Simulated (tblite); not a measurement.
**C$_{2}$H$_{12}$O$_{2}$Si$_{4}$: geometry relaxation (part 2 of 4)**

The same run, continued: C$_{2}$H$_{12}$O$_{2}$Si$_{4}$; GFN2-xTB geometry optimisation, gas phase (tblite 0.8.0). It belongs to a series of runs on one base structure; here: constitutional isomer.

Geometry of the input (Å):
```
C  -2.2588  1.8957  0.1751
C  -1.3444  0.9679  0.3155
Si -1.2092  -0.4635  -0.8397
Si -2.7823  -1.9231  -0.2406
O  0.3556  -1.1062  -0.7145
Si 1.3932  0.2132  -0.3776
O  2.8846  0.1036  -1.2537
Si 4.1232  -0.0654  -0.0600
H  -2.9993  1.8994  -0.6157
H  -2.3329  2.7399  0.8831
H  -0.6268  1.0214  1.1517
H  -1.4457  0.0716  -2.2006
H  -3.6233  -2.1904  -1.4000
H  -2.2089  -3.1624  0.2927
H  -3.6388  -1.2990  0.7972
H  1.6992  0.1326  1.0910
H  0.7551  1.5085  -0.5755
H  3.7995  -1.2739  0.7286
H  5.3958  -0.2151  -0.7488
H  4.0588  1.1557  0.7692
```

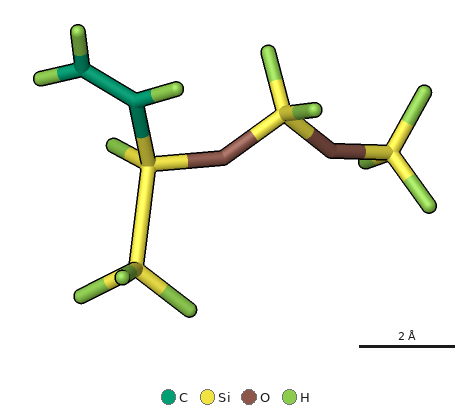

Figure 1. The geometry at step 78 of the log (stick view, seen at a tilt).

**Trajectory as extended XYZ, continued**
```
20
Properties=species:S:1:pos:R:3:forces:R:3 step=42 energy=-697.15554
C    -2.6869    2.2094    0.1279   -0.0620  -0.0600   0.0140
C    -1.8132    1.2301    0.3041    0.0880   0.0430  -0.0730
Si   -1.4052   -0.1905   -0.8802   -0.0110   0.0380   0.0240
Si   -2.5840   -2.0841   -0.2909    0.0290   0.1040  -0.0340
O     0.1967   -0.5080   -0.6805   -0.0480  -0.0080   0.0010
Si    1.4365    0.2942   -0.0420    0.0520  -0.1440  -0.0310
O     2.7819   -0.5660   -0.2822    0.0330   0.0020  -0.0160
Si    4.3871   -0.3886   -0.1188    0.0080  -0.0540   0.0280
H    -3.2656    2.2920   -0.7784   -0.0130  -0.0140   0.0140
H    -2.8832    2.9612    0.8805    0.0520  -0.0110  -0.0710
H    -1.2475    1.2166    1.2332   -0.0840  -0.0160  -0.0400
H    -1.4755    0.2407   -2.2853   -0.0380   0.0740   0.0530
H    -3.4230   -2.5637   -1.3977    0.0170  -0.0210   0.0240
H    -1.7306   -3.1963    0.1215   -0.0160  -0.1190   0.0410
H    -3.5211   -1.8205    0.8145    0.0420  -0.0420  -0.0310
H     1.1948    0.3702    1.3887    0.0800   0.0570   0.1300
H     1.5960    1.5581   -0.7324   -0.0170   0.1890  -0.0110
H     4.8274   -1.4881    0.7394   -0.0600   0.0280  -0.0230
H     4.9750   -0.4676   -1.4573   -0.0900   0.0250   0.0510
H     4.6352    0.9116    0.5135    0.0370  -0.0700  -0.0500
20
Properties=species:S:1:pos:R:3:forces:R:3 step=48 energy=-697.17910
C    -2.7450    2.2223    0.1005    0.0790   0.0250  -0.0280
C    -1.8381    1.2763    0.2963   -0.0890  -0.0140   0.0180
Si   -1.3966   -0.1524   -0.8590   -0.0050   0.0540  -0.0230
Si   -2.5223   -2.0795   -0.3009    0.0090  -0.0280  -0.0030
O     0.1921   -0.5024   -0.6210   -0.0170   0.0580   0.0400
Si    1.4424    0.2886    0.0101   -0.0200   0.0810  -0.0690
O     2.7559   -0.6170   -0.2260   -0.0300   0.0420  -0.0110
Si    4.3641   -0.4419   -0.1453    0.0790   0.0370  -0.0220
H    -3.3023    2.2998   -0.8198    0.0050  -0.0580   0.0190
H    -2.9547    2.9842    0.8378   -0.0120  -0.0200  -0.0240
H    -1.3162    1.2700    1.2492    0.0090   0.0210  -0.0350
H    -1.4467    0.3205   -2.2513   -0.0190   0.0180   0.0190
H    -3.3475   -2.5882   -1.3990   -0.0230  -0.0190  -0.0790
H    -1.6367   -3.1756    0.0897    0.0160  -0.0950   0.0380
H    -3.4713   -1.8986    0.8054    0.0100   0.0250   0.0410
H     1.2232    0.4269    1.4420    0.0510  -0.0120   0.0750
H     1.6041    1.5614   -0.6830    0.0130   0.0080   0.0250
H     4.8372   -1.5208    0.7055   -0.0110  -0.1280   0.0530
H     4.8746   -0.5167   -1.5104   -0.0400  -0.0150  -0.0230
H     4.6784    0.8537    0.4568   -0.0040   0.0190  -0.0090
20
Properties=species:S:1:pos:R:3:forces:R:3 step=54 energy=-697.19793
C    -2.7732    2.2393    0.0683   -0.0790  -0.0430   0.0130
C    -1.8732    1.2972    0.3014   -0.0330   0.0170   0.0330
Si   -1.3986   -0.1270   -0.8457   -0.0060   0.0010   0.0420
Si   -2.4686   -2.1029   -0.3130   -0.0010  -0.0720   0.0380
O     0.1828   -0.4543   -0.5526    0.0200   0.0060   0.0120
Si    1.4506    0.3220    0.0570    0.0110   0.0350   0.0230
O     2.7386   -0.6136   -0.1954    0.0160   0.0290  -0.0120
Si    4.3550   -0.4900   -0.1653   -0.0560   0.0210   0.0120
H    -3.3300    2.2702   -0.8532   -0.0090   0.0100  -0.0430
H    -3.0131    3.0092    0.7867    0.0270   0.0180  -0.0250
H    -1.3583    1.3234    1.2560    0.0430  -0.0230   0.0020
H    -1.4151    0.4038   -2.2201   -0.0340  -0.0610   0.0140
H    -3.2875   -2.6089   -1.4238    0.0230   0.0020  -0.0050
H    -1.5806   -3.2081    0.0854   -0.0500   0.0690  -0.0510
H    -3.4151   -1.9488    0.8069    0.0380   0.0230  -0.0390
H     1.2850    0.4527    1.4986   -0.0160   0.0090   0.0320
H     1.6155    1.5883   -0.6409    0.0260   0.0510   0.0060
H     4.8009   -1.5934    0.6833   -0.0090   0.0300  -0.0710
H     4.7723   -0.5613   -1.5623    0.0520  -0.0600   0.0120
H     4.7076    0.8130    0.4065    0.0380  -0.0630   0.0070
20
Properties=species:S:1:pos:R:3:forces:R:3 step=60 energy=-697.21549
C    -2.8693    2.2547    0.0278    0.0730   0.0370  -0.0290
C    -1.9564    1.3424    0.3212    0.0740  -0.0260  -0.0290
Si   -1.4089   -0.0842   -0.7891    0.0120  -0.0470  -0.0180
Si   -2.3841   -2.1286   -0.3353   -0.0210   0.1000  -0.0460
O     0.1637   -0.3736   -0.4184    0.0150   0.0650  -0.0220
Si    1.4609    0.3809    0.1561    0.0150   0.0040   0.0640
O     2.7076   -0.6094   -0.1118    0.0100   0.0560  -0.0150
Si    4.3228   -0.5667   -0.2156    0.0120  -0.0820  -0.0140
H    -3.3801    2.2462   -0.9219   -0.0650  -0.0270   0.0430
H    -3.1263    3.0634    0.6951   -0.0250  -0.0070   0.0080
H    -1.4343    1.4074    1.2705   -0.0890   0.0310   0.0440
H    -1.4036    0.4600   -2.1610    0.0060  -0.0860   0.0200
H    -3.1654   -2.6410   -1.4711    0.0020   0.0130   0.0350
H    -1.4395   -3.1875    0.0247    0.0300  -0.0450  -0.0040
H    -3.3184   -2.0265    0.7949   -0.0470  -0.0290  -0.0030
H     1.3315    0.5151    1.6059   -0.0190   0.0260  -0.0730
H     1.6624    1.6327   -0.5650   -0.0070  -0.0080   0.0510
H     4.8008   -1.6908    0.5844   -0.0470   0.0050  -0.0010
H     4.6476   -0.6965   -1.6321    0.0170  -0.0060  -0.0320
H     4.7837    0.7125    0.3182    0.0530   0.0240   0.0190
20
Properties=species:S:1:pos:R:3:forces:R:3 step=66 energy=-697.23228
C    -2.9033    2.2636   -0.0102   -0.1160  -0.0300   0.0440
C    -1.9945    1.3625    0.3282   -0.0260   0.0150  -0.0050
Si   -1.4042   -0.0731   -0.7481    0.0030   0.0410   0.0110
Si   -2.3395   -2.1380   -0.3495    0.0130  -0.0350   0.0350
O     0.1701   -0.2818   -0.3537    0.0490  -0.0400  -0.0230
Si    1.4821    0.4448    0.2201    0.0020   0.0430  -0.0550
O     2.7089   -0.5542   -0.0949   -0.0570   0.0030   0.0130
Si    4.3152   -0.6177   -0.2520    0.1110   0.0030  -0.0520
H    -3.4421    2.2069   -0.9441    0.0830   0.0030   0.0080
H    -3.1775    3.0865    0.6331   -0.0060   0.0010   0.0100
H    -1.5042    1.4631    1.2919   -0.0020   0.0260  -0.0260
H    -1.4104    0.4390   -2.1261    0.0220  -0.0280  -0.0750
H    -3.1034   -2.6559   -1.4906   -0.0390   0.0360  -0.0250
H    -1.3960   -3.2082   -0.0129    0.0460  -0.0010   0.0080
H    -3.2777   -2.0758    0.7769   -0.0820  -0.0290   0.0320
H     1.3611    0.5662    1.6652   -0.0070   0.0020   0.0450
H     1.6970    1.7003   -0.4867   -0.0110   0.0360   0.0250
H     4.7528   -1.7631    0.5334   -0.0270  -0.0690   0.0510
H     4.5888   -0.7828   -1.6777    0.0020   0.0230   0.0020
H     4.8718    0.6285    0.2753    0.0400   0.0000  -0.0250
20
Properties=species:S:1:pos:R:3:forces:R:3 step=72 energy=-697.24694
C    -2.9664    2.2545   -0.0265    0.0630   0.0100  -0.0500
C    -2.0384    1.3833    0.3383    0.0140   0.0140  -0.0170
Si   -1.3885   -0.0565   -0.7084   -0.0130  -0.0190   0.0290
Si   -2.2992   -2.1511   -0.3436   -0.0040   0.0190   0.0160
O     0.1920   -0.2109   -0.3034   -0.0500   0.0200  -0.0110
Si    1.5073    0.5132    0.2721   -0.0340  -0.0090  -0.0240
O     2.7234   -0.4835   -0.0860    0.0020   0.0200   0.0210
Si    4.3168   -0.6725   -0.2899   -0.0170   0.0340   0.0670
H    -3.4729    2.1669   -0.9730   -0.0400   0.0200  -0.0310
H    -3.2411    3.1046    0.5809   -0.0710  -0.0700   0.0170
H    -1.5669    1.5340    1.3042    0.0570  -0.0590  -0.0080
H    -1.3865    0.3989   -2.1122    0.0110   0.0090   0.0340
H    -3.0538   -2.6398   -1.5088    0.0120   0.0480   0.0150
H    -1.3368   -3.2198   -0.0435   -0.0150   0.0500   0.0190
H    -3.2696   -2.1444    0.7631    0.0190  -0.0220  -0.0080
H     1.3885    0.6103    1.7219    0.0170  -0.0290   0.0000
H     1.7182    1.7891   -0.3976   -0.0110   0.0240  -0.0070
H     4.6650   -1.8525    0.4969    0.0020   0.0030  -0.0080
H     4.5323   -0.8511   -1.7219    0.0210  -0.0050  -0.0280
H     4.9716    0.5380    0.2148    0.0370  -0.0580  -0.0270
20
Properties=species:S:1:pos:R:3:forces:R:3 step=78 energy=-697.25675
C    -3.0004    2.2489   -0.0545   -0.0220   0.0040   0.0120
C    -2.0566    1.4061    0.3340    0.0040  -0.0240  -0.0060
Si   -1.3852   -0.0446   -0.6742    0.0510   0.0130  -0.0550
Si   -2.2691   -2.1485   -0.3322   -0.0360   0.0210   0.0090
O     0.1933   -0.1680   -0.2571    0.0090   0.0180   0.0200
Si    1.5110    0.5612    0.3059    0.0350  -0.0110   0.0360
O     2.7305   -0.4238   -0.0733    0.0400   0.0310  -0.0140
Si    4.3042   -0.7105   -0.3114   -0.0290  -0.0210  -0.0280
H    -3.4959    2.1419   -1.0059    0.0030  -0.0190  -0.0100
H    -3.3252    3.0850    0.5465   -0.0050  -0.0120   0.0240
H    -1.5881    1.5646    1.3009   -0.0260   0.0130  -0.0100
H    -1.3572    0.3857   -2.0830   -0.0180   0.0250  -0.0230
H    -3.0063   -2.5998   -1.5210    0.0010   0.0020  -0.0120
H    -1.2824   -3.1974   -0.0561    0.0020   0.0020   0.0230
H    -3.2551   -2.2066    0.7573    0.0260   0.0070   0.0190
H     1.4236    0.6258    1.7604   -0.0170  -0.0210  -0.0010
H     1.7114    1.8568   -0.3320   -0.0240  -0.0270  -0.0230
H     4.5923   -1.9150    0.4637    0.0060   0.0200  -0.0030
H     4.4919   -0.9032   -1.7493   -0.0190  -0.0060   0.0200
H     5.0582    0.4519    0.1591    0.0190  -0.0150   0.0230
20
Properties=species:S:1:pos:R:3:forces:R:3 step=84 energy=-697.26206
C    -3.0457    2.2373   -0.0808   -0.0110  -0.0270   0.0010
C    -2.0828    1.4244    0.3258   -0.0240  -0.0060   0.0020
Si   -1.3634   -0.0212   -0.6586   -0.0480   0.0090  -0.0140
Si   -2.2350   -2.1388   -0.3284    0.0340  -0.0060  -0.0130
O     0.2006   -0.1120   -0.1904    0.0020  -0.0280  -0.0180
Si    1.5302    0.6076    0.3589   -0.0150  -0.0030   0.0100
O     2.7490   -0.3584   -0.0641    0.0130   0.0240   0.0080
Si    4.2905   -0.7516   -0.3405    0.0270  -0.0260  -0.0270
H    -3.5226    2.1057   -1.0391   -0.0070   0.0030   0.0110
H    -3.4037    3.0669    0.5113    0.0030  -0.0220  -0.0050
H    -1.6335    1.6069    1.2972   -0.0130  -0.0030  -0.0010
H    -1.3338    0.4096   -2.0698    0.0250  -0.0040   0.0080
H    -2.9509   -2.5771   -1.5381    0.0030   0.0070   0.0400
H    -1.2355   -3.1813   -0.0593   -0.0050   0.0310  -0.0100
H    -3.2136   -2.2604    0.7634    0.0150   0.0630  -0.0150
H     1.4544    0.6342    1.8147    0.0070  -0.0010  -0.0080
H     1.7029    1.9048   -0.2818    0.0080  -0.0010   0.0090
H     4.5280   -1.9709    0.4264    0.0030  -0.0130   0.0190
H     4.4181   -0.9651   -1.7805   -0.0080   0.0060  -0.0080
H     5.1415    0.3502    0.1114   -0.0070  -0.0010   0.0090
20
Properties=species:S:1:pos:R:3:forces:R:3 step=90 energy=-697.26595
C    -3.0727    2.2192   -0.0916   -0.0060  -0.0060   0.0060
C    -2.0965    1.4263    0.3222   -0.0080   0.0260  -0.0130
Si   -1.3527   -0.0067   -0.6599    0.0170   0.0010   0.0470
Si   -2.2128   -2.1222   -0.3260    0.0220   0.0150  -0.0140
O     0.2033   -0.1122   -0.1648    0.0160   0.0120  -0.0110
Si    1.5303    0.6183    0.3806    0.0220   0.0040  -0.0320
O     2.7694   -0.3074   -0.0705    0.0210  -0.0390   0.0090
Si    4.2887   -0.7780   -0.3587   -0.0370   0.0700   0.0450
H    -3.5386    2.0841   -1.0545   -0.0160  -0.0130   0.0130
H    -3.4490    3.0390    0.5016   -0.0170   0.0030  -0.0050
H    -1.6588    1.6242    1.2961   -0.0090  -0.0390  -0.0070
H    -1.3002    0.4242   -2.0676    0.0210   0.0150  -0.0210
H    -2.9275   -2.5572   -1.5331   -0.0290  -0.0320  -0.0060
H    -1.2024   -3.1502   -0.0596    0.0200  -0.0200  -0.0020
H    -3.1864   -2.2469    0.7667   -0.0130   0.0510   0.0160
H     1.4674    0.6293    1.8365   -0.0010  -0.0110  -0.0010
H     1.6854    1.9207   -0.2533   -0.0060   0.0190   0.0150
H     4.4899   -1.9996    0.4179   -0.0040  -0.0030  -0.0160
H     4.3825   -0.9920   -1.8010    0.0140  -0.0090   0.0050
H     5.1754    0.2978    0.0965   -0.0090  -0.0450  -0.0280
20
Properties=species:S:1:pos:R:3:forces:R:3 step=96 energy=-697.27393
C    -3.1503    2.1724   -0.1206   -0.0090   0.0010  -0.0060
C    -2.1402    1.4316    0.3073    0.0270  -0.0160   0.0090
Si   -1.3097    0.0284   -0.6497    0.0350  -0.0090  -0.0480
Si   -2.1483   -2.0959   -0.3303   -0.0310   0.0140   0.0320
O     0.2327   -0.0538   -0.1096   -0.0080   0.0200  -0.0020
Si    1.5616    0.6795    0.4294   -0.0220   0.0160  -0.0070
O     2.8208   -0.1895   -0.0738   -0.0710   0.0500   0.0090
Si    4.2654   -0.8297   -0.3924    0.0230  -0.1050  -0.0010
H    -3.6026    2.0036   -1.0841   -0.0020   0.0000  -0.0240
H    -3.5706    2.9824    0.4573   -0.0140  -0.0330   0.0150
H    -1.7299    1.6460    1.2888    0.0180   0.0170   0.0130
H    -1.2043    0.4694   -2.0526   -0.0100   0.0080  -0.0060
H    -2.8886   -2.5421   -1.5190    0.0050  -0.0190   0.0070
H    -1.1434   -3.1302   -0.0564   -0.0150   0.0120  -0.0110
H    -3.1151   -2.1716    0.7759    0.0090  -0.0070  -0.0040
H     1.5221    0.6126    1.8832    0.0030   0.0150   0.0290
H     1.6573    2.0108   -0.1566    0.0450  -0.0170   0.0240
H     4.3557   -2.0707    0.3766   -0.0080  -0.0030  -0.0130
H     4.2935   -1.0635   -1.8341    0.0180   0.0050  -0.0120
H     5.2885    0.1209    0.0384    0.0080   0.0500  -0.0040
20
Properties=species:S:1:pos:R:3:forces:R:3 step=102 energy=-697.27849
C    -3.1806    2.1258   -0.1323   -0.0120  -0.0040  -0.0160
C    -2.1421    1.4236    0.2933    0.0170  -0.0050  -0.0140
Si   -1.2736    0.0437   -0.6655   -0.0300   0.0140  -0.0170
Si   -2.1377   -2.0672   -0.3203    0.0000  -0.0080  -0.0310
O     0.2577   -0.0188   -0.0988    0.0190  -0.0180   0.0000
Si    1.5805    0.7169    0.4510   -0.0010   0.0050   0.0460
O     2.8606   -0.0873   -0.1034   -0.0300  -0.0100   0.0180
Si    4.2460   -0.8578   -0.4016    0.0650   0.0160  -0.0610
H    -3.6255    1.9512   -1.0992    0.0180  -0.0130   0.0050
H    -3.6339    2.9101    0.4541   -0.0260   0.0040   0.0180
H    -1.7447    1.6502    1.2782    0.0160  -0.0040  -0.0180
H    -1.1496    0.4846   -2.0664   -0.0180   0.0020   0.0010
H    -2.8844   -2.5281   -1.5009    0.0000   0.0070   0.0290
H    -1.1467   -3.1137   -0.0457    0.0050   0.0030   0.0060
H    -3.0940   -2.1182    0.7948   -0.0080  -0.0070   0.0010
H     1.5491    0.5942    1.9039    0.0080   0.0170  -0.0200
H     1.6550    2.0629   -0.0964    0.0360   0.0330   0.0210
H     4.2490   -2.1035    0.3629   -0.0160  -0.0030   0.0080
H     4.2754   -1.0881   -1.8448   -0.0120  -0.0190   0.0010
H     5.3343    0.0301    0.0146   -0.0330  -0.0080   0.0230
20
Properties=species:S:1:pos:R:3:forces:R:3 step=108 energy=-697.28179
C    -3.2055    2.1096   -0.1441    0.0010  -0.0210  -0.0050
C    -2.1509    1.4323    0.2839   -0.0060  -0.0030  -0.0080
Si   -1.2580    0.0604   -0.6669   -0.0220   0.0170   0.0300
Si   -2.1169   -2.0570   -0.3212    0.0340  -0.0060  -0.0160
O     0.2670    0.0101   -0.0773    0.0130   0.0300  -0.0110
Si    1.5945    0.7384    0.4760    0.0370  -0.0250   0.0020
O     2.8699   -0.0687   -0.0907    0.0130  -0.0180  -0.0100
Si    4.2298   -0.8774   -0.4214   -0.0630   0.0060   0.0250
H    -3.6385    1.9232   -1.1143    0.0040  -0.0110   0.0080
H    -3.6875    2.8804    0.4397    0.0210  -0.0180   0.0010
H    -1.7592    1.6660    1.2696    0.0000   0.0010  -0.0180
H    -1.1270    0.5099   -2.0639   -0.0050  -0.0130  -0.0080
H    -2.8678   -2.5359   -1.4897   -0.0110   0.0250  -0.0140
H    -1.1232   -3.1031   -0.0511    0.0130   0.0190   0.0120
H    -3.0701   -2.1155    0.7958   -0.0060   0.0080   0.0160
H     1.5689    0.6077    1.9275   -0.0030  -0.0050  -0.0060
H     1.6896    2.0957   -0.0443    0.0050  -0.0100   0.0010
H     4.1997   -2.1252    0.3410    0.0000   0.0050   0.0000
H     4.2384   -1.1188   -1.8625   -0.0230   0.0100  -0.0110
H     5.3417   -0.0214   -0.0085   -0.0020   0.0110   0.0130
```

The GFN2-xTB geometry optimisation behind this (20 atoms in its input) needed 2.4 s on one thread of Arm Neoverse V2, with a peak memory of 0.18 GiB. The host was shared with other jobs, which can slow a run.
